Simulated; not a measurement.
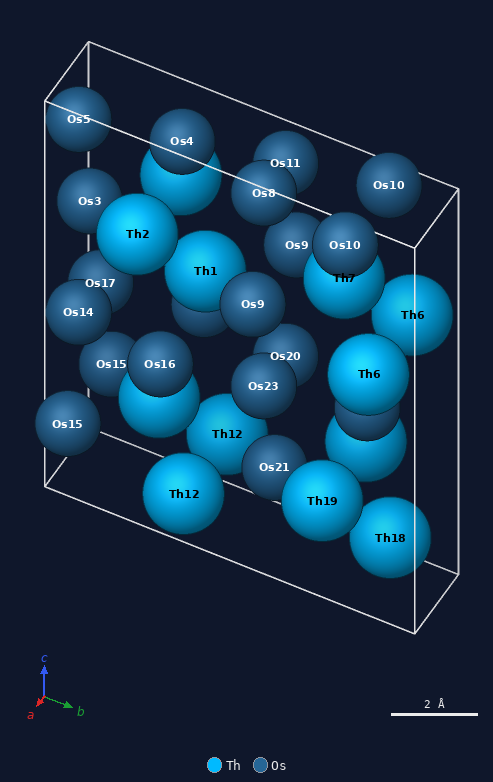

Fig. 1: The structure as given in the input (spheres-only view of the reduced cell, seen slightly off an axis; atoms are numbered from 1 in the order of the input).

# Th8Os15: geometry relaxation (part 1 of 3)

System: Th8Os15 (defect cell, 23 atoms in the cell).
Method: DFT PBEsol, scalar-relativistic, plane waves, PAW, no spin polarisation.

It belongs to a series of runs on one base structure; here: one Os removed and a neighbour moved into its place, atoms relaxed. Figures and captions count atoms from 1; the log counts them from 0 in places.

## The input
```yaml
crystal:
  lattice:
    - [0.0, 7.6370398364, 7.6370398364]
    - [7.6370398364, 0.0, 7.6370398364]
    - [3.8185199182, 3.8185199182, 0.0]
  atoms:
    - { symbol: Th, position: [0.375, 0.375, 0.75] }
    - { symbol: Th, position: [0.25, 0.25, 0.5] }
    - { symbol: Os, position: [0.3125, 0.0625, 0.125] }
    - { symbol: Os, position: [0.0625, 0.3125, 0.125] }
    - { symbol: Os, position: [0.0625, 0.0625, 0.625] }
    - { symbol: Th, position: [0.375, 0.875, 0.75] }
    - { symbol: Th, position: [0.25, 0.75, 0.5] }
    - { symbol: Os, position: [0.0625, 0.5625, 0.125] }
    - { symbol: Os, position: [0.3125, 0.5625, 0.125] }
    - { symbol: Os, position: [0.0625, 0.8125, 0.125] }
    - { symbol: Os, position: [0.0625, 0.5625, 0.625] }
    - { symbol: Th, position: [0.875, 0.375, 0.75] }
    - { symbol: Th, position: [0.75, 0.25, 0.5] }
    - { symbol: Os, position: [0.5625, 0.0625, 0.125] }
    - { symbol: Os, position: [0.8125, 0.0625, 0.125] }
    - { symbol: Os, position: [0.5625, 0.3125, 0.125] }
    - { symbol: Os, position: [0.5625, 0.0625, 0.625] }
    - { symbol: Th, position: [0.875, 0.875, 0.75] }
    - { symbol: Th, position: [0.75, 0.75, 0.5] }
    - { symbol: Os, position: [0.5625, 0.5625, 0.125] }
    - { symbol: Os, position: [0.8125, 0.5625, 0.125] }
    - { symbol: Os, position: [0.5625, 0.8125, 0.125] }
    - { symbol: Os, position: [0.5625, 0.5625, 0.625] }
basis:
  ecutwfc: 420
  ecutrho_ratio: 4
kpoints:
  mp_grid: { grid: [3, 3, 3] }
hamiltonian:
  xc: pbesol
scf:
  occupations: { method: gaussian, width: 0.05 }
output:
  forces: true
  stress: true
  eigenvalues: true
relax:
  f_tol: 0.03
  max_steps: 30
```

Command:
```bash
dft run input.yaml --threads 8 --pin off --max-ram 12288MiB --backend cpu --events-out ev --progress --plain --runs-dir out
```

## What the program printed
```
Warning: output.stress: scf.convergence.dr2_threshold = 1e-7 eV (the SCF's general default) is looser than the 2.3e-9 eV advised for a printed stress (1e-10 eV for each atom of the cell: 23). What an SCF threshold leaves in a stress goes as its square root, and in the free energy as the threshold itself, and one threshold admits the most on a small cell: of the crystals measured, under no hybrid functional and no lock of the moments, on runs that ended without the residual-converged pass, on stresses that held no estimate of that error, the worst erred by over 100 MPa in a component at 1e-7 eV an atom and by under 5 at 1e-10. Every solve of this run answers to scf.convergence.dr2_threshold, and the tensor of one is reported: a single SCF on the reported geometry and on this run's grids (its basis.xc_grid and basis.ecutrho_ratio typed), with scf.convergence.dr2_threshold at 2.3e-9 eV or tighter, prints it and tightens no other solve. Else set scf.convergence.dr2_threshold to 2.3e-9 eV or tighter. The threshold is an SCF's pass mark: one that does not reach it within its budget of iterations ends unconverged, or closes short of it on a stop that the run arms, and scf.convergence.dr2_threshold's page says what that costs each kind of run
Engine: dft, aarch64-unknown-linux-gnu
Pseudopotentials: kind: paw
Pseudopotential: Th, paw, valence charge 12, recommended cutoff 420 eV (normal), Th.paw
Pseudopotential: Os, paw, valence charge 16, recommended cutoff 420 eV (normal), Os.paw
Functional definition: PBEsol
  exchange = pbesol_x
  correlation = pbesol_c
Crystal: 23 atoms, lattice volume = 445.426 Å³
Basis set: ecut = 420 eV, 8681 PW (Γ), exchange–correlation on 150×150×80 points (8 copies of the dense FFT grid, shifted against one another)
Bands: 202, of which v1, the nominal top of the filled ones, is band 168 counted from 1 (167 counted from 0)
Symmetry: 4 space group operations
Space group: C2/m (ITA 12), of the structure as read, at distance tolerance 7.6e-5 Å
k-points: 10 of 27
Non-local potential: Th, projectors of the file, l = 0: 3, l = 1: 2, l = 2: 2, l = 3: 3
Non-local potential: Os, projectors of the file, l = 0: 3, l = 1: 2, l = 2: 2, l = 3: 1
PAW form: soft (Blöchl's): semilocal exchange-correlation on the pseudo side does not see the compensation charge
PAW frozen core: Th, regenerated for the run's functional, and the local potential with it (the file was generated under x = pbe(κ = 0.804, μ = 0.2195149727645171), c = pbe(β = 0.06672455060314922))
PAW frozen core: Os, regenerated for the run's functional, and the local potential with it (the file was generated under x = pbe(κ = 0.804, μ = 0.2195149727645171), c = pbe(β = 0.06672455060314922))
PAW one-centre angular grid: Th, 590 points (default); XC on 64 Gauss nodes
PAW one-centre angular grid: Os, 590 points (default); XC on 64 Gauss nodes
Initial density: superposition of atomic densities (neutral atoms: chi_scale 0, normalization atom), corrected by the library's trained network
Initial wavefunctions: pseudopotential atomic-orbital guess
Functional: x = pbesol(κ = 0.804, μ = 0.12345679012345678), c = pbesol(β = 0.046)
SCF iter   1: F=—  HF=-273217.805605 eV  |F-HF|=—  |Δ(HF+E_count)|=         —  Δρ=6.81e-3  dr2=4.43e-1  ethr=1.77e-3  ⟨swp⟩=7.4  Hψ=7474  notcnv=0  defer=22
preconditioner: auto → Kerker (q_TF=auto, 2.603 Å⁻¹)  [metal: Δε(μ)=0.028 eV  Ē_g=7.709 eV  σ=0.050 eV  W_gap=0.29  n_scr=134 (ndim 8)  ℏωp=24.9 eV  f_vac=0.001  D(μ)=21.90/eV (n_scr^D=210)]
SCF iter   2: F=—  HF=-273217.799005 eV  |F-HF|=—  |Δ(HF+E_count)|=   6.60e-3  Δρ=3.64e-3  dr2=1.21e-1  ethr=1.32e-4  ⟨swp⟩=1.4  Hψ=2403  notcnv=0  defer=50
SCF iter   3: F=—  HF=-273217.787906 eV  |F-HF|=—  |Δ(HF+E_count)|=   1.11e-2  Δρ=8.49e-4  dr2=4.97e-3  ethr=3.61e-5  ⟨swp⟩=2.0  Hψ=2405  notcnv=0  defer=50
SCF iter   4: F=—  HF=-273217.786836 eV  |F-HF|=—  |Δ(HF+E_count)|=   1.07e-3  Δρ=2.34e-4  dr2=7.74e-4  ethr=1.48e-6  ⟨swp⟩=2.0  Hψ=2549  notcnv=0  defer=50
SCF iter   5: F=—  HF=-273217.786754 eV  |F-HF|=—  |Δ(HF+E_count)|=   8.16e-5  Δρ=7.23e-5  dr2=5.46e-5  ethr=2.30e-7  ⟨swp⟩=2.1  Hψ=2417  notcnv=0  defer=90
SCF iter   6: F=-273217.786745 eV  HF=-273217.786748 eV  |F-HF|=2.54e-6  |Δ(HF+E_count)|=   6.06e-6  Δρ=2.21e-5  dr2=5.14e-6  ethr=6.70e-9  ⟨swp⟩=14.3  Hψ=8981  notcnv=0
SCF 1 converged in 6 iterations: F = -273217.786745 eV  dr2 = 5.14e-6
  greatest PAW one-centre occupation: 1.000 electrons in one spin orbital (limit 2), on the Os atom at site 16 (counted from 0), in its partial waves of l = 0
relax step   1: F+E_penalty+E_count = -273217.78674547 eV  Δ(F+E_penalty+E_count) = +0.000e0 eV  max|allowed force component| = 5.308e-1 eV/Å  Δτ_max = 0.0000 Å  (6 SCF iters, dr2 threshold 2.25e-5 eV, accepted)
Initial density: handed on by an earlier stage of this run
Initial wavefunctions: those handed on with the density
iter 1 solved again at ethr=2.72e-3 eV; its pass at ethr=3.10e-3 eV (dr2=9.13e0 eV) is discarded
SCF iter   1: F=—  HF=-273218.436323 eV  |F-HF|=—  |Δ(HF+E_count)|=         —  Δρ=1.77e-2  dr2=9.16e0  ethr=2.72e-3  ⟨swp⟩=1.2  Hψ=7957  notcnv=0  defer=146
preconditioner: auto → Kerker (q_TF=auto, 2.603 Å⁻¹)  [metal: Δε(μ)=0.004 eV  Ē_g=7.703 eV  σ=0.050 eV  W_gap=0.05  n_scr=134 (ndim 8)  ℏωp=24.9 eV  f_vac=0.000  D(μ)=21.31/eV (n_scr^D=202)]
SCF iter   2: F=—  HF=-273218.019725 eV  |F-HF|=—  |Δ(HF+E_count)|=   4.17e-1  Δρ=9.02e-3  dr2=2.99e0  ethr=2.72e-3  ⟨swp⟩=1.0  Hψ=1796  notcnv=0  defer=146
SCF iter   3: F=—  HF=-273217.799890 eV  |F-HF|=—  |Δ(HF+E_count)|=   2.20e-1  Δρ=1.55e-3  dr2=5.07e-2  ethr=8.89e-4  ⟨swp⟩=2.1  Hψ=2073  notcnv=0  defer=213
SCF iter   4: F=—  HF=-273217.792278 eV  |F-HF|=—  |Δ(HF+E_count)|=   7.61e-3  Δρ=4.54e-4  dr2=4.41e-3  ethr=1.51e-5  ⟨swp⟩=2.1  Hψ=2508  notcnv=0  defer=220
SCF iter   5: F=—  HF=-273217.791264 eV  |F-HF|=—  |Δ(HF+E_count)|=   1.01e-3  Δρ=1.76e-4  dr2=3.78e-4  ethr=1.31e-6  ⟨swp⟩=2.1  Hψ=2415  notcnv=0  defer=220
SCF iter   6: F=—  HF=-273217.791188 eV  |F-HF|=—  |Δ(HF+E_count)|=   7.67e-5  Δρ=6.93e-5  dr2=5.91e-5  ethr=1.12e-7  ⟨swp⟩=2.0  Hψ=2530  notcnv=0  defer=220
SCF iter   7: F=-273217.791174 eV  HF=-273217.791178 eV  |F-HF|=3.64e-6  |Δ(HF+E_count)|=   1.01e-5  Δρ=2.60e-5  dr2=6.38e-6  ethr=5.24e-9  ⟨swp⟩=14.9  Hψ=9493  notcnv=0
SCF 2 converged in 7 iterations: F = -273217.791174 eV  dr2 = 6.38e-6
  greatest PAW one-centre occupation: 1.000 electrons in one spin orbital (limit 2), on the Os atom at site 22 (counted from 0), in its partial waves of l = 0
relax step   2: F+E_penalty+E_count = -273217.79117392 eV  Δ(F+E_penalty+E_count) = -4.428e-3 eV  max|allowed force component| = 4.426e-1 eV/Å  Δτ_max = 0.1644 Å  (7 SCF iters, dr2 threshold 1.76e-5 eV, accepted)
iter 1 solved again at ethr=1.60e-3 eV; its pass at ethr=3.10e-3 eV (dr2=5.38e0 eV) is discarded
SCF iter   1: F=—  HF=-273218.220879 eV  |F-HF|=—  |Δ(HF+E_count)|=         —  Δρ=1.29e-2  dr2=5.28e0  ethr=1.60e-3  ⟨swp⟩=1.0  Hψ=6517  notcnv=0  defer=153
preconditioner: auto → Resta (q_TF=auto, 2.603 Å⁻¹)  ε∞=11.4  [insulator: Δε(μ)=0.074 eV  Ē_g=7.732 eV  σ=0.050 eV  W_gap=0.70  n_scr=134 (ndim 8)  ℏωp=24.9 eV  f_vac=0.001  D(μ)=12.06/eV (n_scr^D=80)  ε∞_Penn≈11.4]
SCF iter   2: F=—  HF=-273217.979962 eV  |F-HF|=—  |Δ(HF+E_count)|=   2.41e-1  Δρ=4.97e-3  dr2=8.67e-1  ethr=1.57e-3  ⟨swp⟩=1.1  Hψ=1796  notcnv=0  defer=155
preconditioner: auto → Kerker (q_TF=auto, 2.603 Å⁻¹)  [metal: Δε(μ)=0.021 eV  Ē_g=7.737 eV  σ=0.050 eV  W_gap=0.23  n_scr=134 (ndim 8)  ℏωp=24.9 eV  f_vac=0.000  D(μ)=17.73/eV (n_scr^D=134)]
SCF iter   3: F=—  HF=-273217.934724 eV  |F-HF|=—  |Δ(HF+E_count)|=   4.52e-2  Δρ=1.03e-3  dr2=4.64e-3  ethr=2.58e-4  ⟨swp⟩=2.0  Hψ=2038  notcnv=0  defer=224
SCF iter   4: F=—  HF=-273217.934217 eV  |F-HF|=—  |Δ(HF+E_count)|=   5.06e-4  Δρ=1.81e-4  dr2=4.16e-4  ethr=1.38e-6  ⟨swp⟩=2.0  Hψ=2765  notcnv=0  defer=225
SCF iter   5: F=—  HF=-273217.934184 eV  |F-HF|=—  |Δ(HF+E_count)|=   3.33e-5  Δρ=5.11e-5  dr2=1.71e-5  ethr=1.24e-7  ⟨swp⟩=2.4  Hψ=2560  notcnv=0  defer=225
SCF iter   6: F=-273217.934182 eV  HF=-273217.934182 eV  |F-HF|=4.53e-7  |Δ(HF+E_count)|=   2.18e-6  Δρ=1.16e-5  dr2=8.49e-7  ethr=3.64e-9  ⟨swp⟩=13.3  Hψ=8837  notcnv=0
SCF 3 converged in 6 iterations: F = -273217.934182 eV  dr2 = 8.49e-7
  greatest PAW one-centre occupation: 1.000 electrons in one spin orbital (limit 2), on the Os atom at site 19 (counted from 0), in its partial waves of l = 0
relax step   3: F+E_penalty+E_count = -273217.93418161 eV  Δ(F+E_penalty+E_count) = -1.430e-1 eV  max|allowed force component| = 9.262e-2 eV/Å  Δτ_max = 0.0750 Å  (6 SCF iters, dr2 threshold 1.22e-5 eV, accepted)
iter 1 solved again at ethr=2.48e-5 eV; its pass at ethr=3.10e-3 eV (dr2=8.32e-2 eV) is discarded
SCF iter   1: F=—  HF=-273217.951890 eV  |F-HF|=—  |Δ(HF+E_count)|=         —  Δρ=3.53e-3  dr2=8.47e-2  ethr=2.48e-5  ⟨swp⟩=2.0  Hψ=5787  notcnv=0  defer=233
preconditioner: auto → Kerker (q_TF=auto, 2.603 Å⁻¹)  [metal: Δε(μ)=0.031 eV  Ē_g=7.728 eV  σ=0.050 eV  W_gap=0.34  n_scr=134 (ndim 8)  ℏωp=24.9 eV  f_vac=0.000  D(μ)=17.76/eV (n_scr^D=134)]
SCF iter   2: F=—  HF=-273217.942645 eV  |F-HF|=—  |Δ(HF+E_count)|=   9.25e-3  Δρ=1.85e-3  dr2=2.25e-2  ethr=2.48e-5  ⟨swp⟩=1.0  Hψ=1787  notcnv=0  defer=233
SCF iter   3: F=—  HF=-273217.939269 eV  |F-HF|=—  |Δ(HF+E_count)|=   3.38e-3  Δρ=2.29e-4  dr2=3.02e-4  ethr=6.70e-6  ⟨swp⟩=2.0  Hψ=2349  notcnv=0  defer=233
SCF iter   4: F=—  HF=-273217.939250 eV  |F-HF|=—  |Δ(HF+E_count)|=   1.90e-5  Δρ=4.33e-5  dr2=1.81e-5  ethr=8.99e-8  ⟨swp⟩=2.0  Hψ=2559  notcnv=0  defer=233
SCF iter   5: F=—  HF=-273217.938805 eV  |F-HF|=—  |Δ(HF+E_count)|=   4.45e-4  Δρ=1.24e-5  dr2=1.17e-6  ethr=5.39e-9  ⟨swp⟩=2.0  Hψ=2513  notcnv=0  defer=233
SCF iter   6: F=-273217.938805 eV  HF=-273217.938805 eV  |F-HF|=2.32e-8  |Δ(HF+E_count)|=   9.19e-8  Δρ=2.71e-6  dr2=4.73e-8  ethr=2.98e-11  ⟨swp⟩=14.0  Hψ=10296  notcnv=0
SCF 4 converged in 6 iterations: F = -273217.938805 eV  dr2 = 4.73e-8
relax step   4: F+E_penalty+E_count = -273217.93880470 eV  Δ(F+E_penalty+E_count) = -4.623e-3 eV  max|allowed force component| = 8.766e-2 eV/Å  Δτ_max = 0.0363 Å  (6 SCF iters, accepted)
SCF iter   1: F=—  HF=-273217.944120 eV  |F-HF|=—  |Δ(HF+E_count)|=         —  Δρ=1.12e-3  dr2=8.79e-3  ethr=2.33e-5  ⟨swp⟩=2.9  Hψ=3515  notcnv=0  defer=238
preconditioner: auto → Kerker (q_TF=auto, 2.603 Å⁻¹)  [metal: Δε(μ)=0.025 eV  Ē_g=7.722 eV  σ=0.050 eV  W_gap=0.28  n_scr=134 (ndim 8)  ℏωp=24.9 eV  f_vac=0.000  D(μ)=18.09/eV (n_scr^D=146)]
SCF iter   2: F=—  HF=-273217.943425 eV  |F-HF|=—  |Δ(HF+E_count)|=   6.95e-4  Δρ=6.07e-4  dr2=2.66e-3  ethr=2.61e-6  ⟨swp⟩=1.0  Hψ=2330  notcnv=0  defer=238
SCF iter   3: F=—  HF=-273217.943107 eV  |F-HF|=—  |Δ(HF+E_count)|=   3.17e-4  Δρ=8.04e-5  dr2=5.36e-5  ethr=7.91e-7  ⟨swp⟩=2.4  Hψ=2413  notcnv=0  defer=238
SCF iter   4: F=—  HF=-273217.942592 eV  |F-HF|=—  |Δ(HF+E_count)|=   5.15e-4  Δρ=1.47e-5  dr2=2.83e-6  ethr=1.59e-8  ⟨swp⟩=2.0  Hψ=2469  notcnv=0  defer=238
SCF iter   5: F=—  HF=-273217.942592 eV  |F-HF|=—  |Δ(HF+E_count)|=   2.64e-7  Δρ=5.08e-6  dr2=2.42e-7  ethr=8.41e-10  ⟨swp⟩=2.0  Hψ=2445  notcnv=0  defer=238
SCF iter   6: F=-273217.942592 eV  HF=-273217.942592 eV  |F-HF|=4.45e-8  |Δ(HF+E_count)|=   3.29e-8  Δρ=1.89e-6  dr2=6.24e-8  ethr=2.98e-11  ⟨swp⟩=11.7  Hψ=8621  notcnv=0
SCF 5 converged in 6 iterations: F = -273217.942592 eV  dr2 = 6.24e-8
relax step   5: F+E_penalty+E_count = -273217.94259204 eV  Δ(F+E_penalty+E_count) = -3.787e-3 eV  max|allowed force component| = 1.494e-2 eV/Å  Δτ_max = 0.0156 Å  (6 SCF iters, accepted)
```

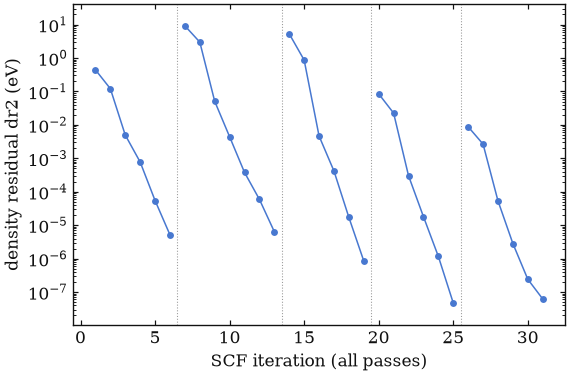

Fig. 2: Convergence of the self-consistent field: density residual dr2 against the SCF iteration. The dotted lines part the SCF passes of the relaxation: geometry steps, rejected trials and re-solves on a re-selected basis. The 5 passes take 6 to 7 iterations each, 31 in all.

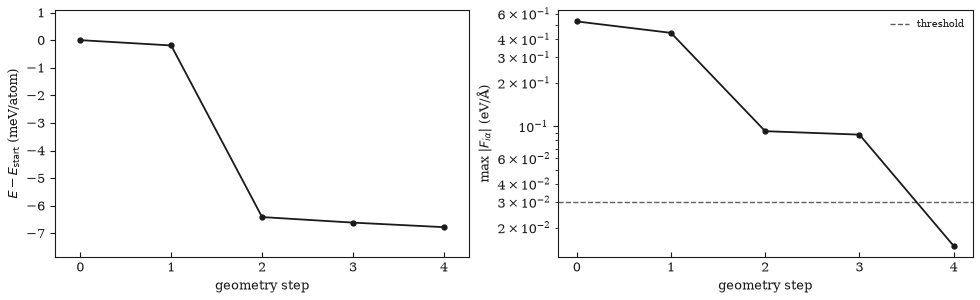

Fig. 3: Progress of the relaxation, step by step (the first geometry is step 0 here and step 1 in the log).

Run time: the PBEsol relaxation behind this (23 atoms in its input) took 62 s on 8 threads of Arm Neoverse V2. The host was shared, and the program was a development build.
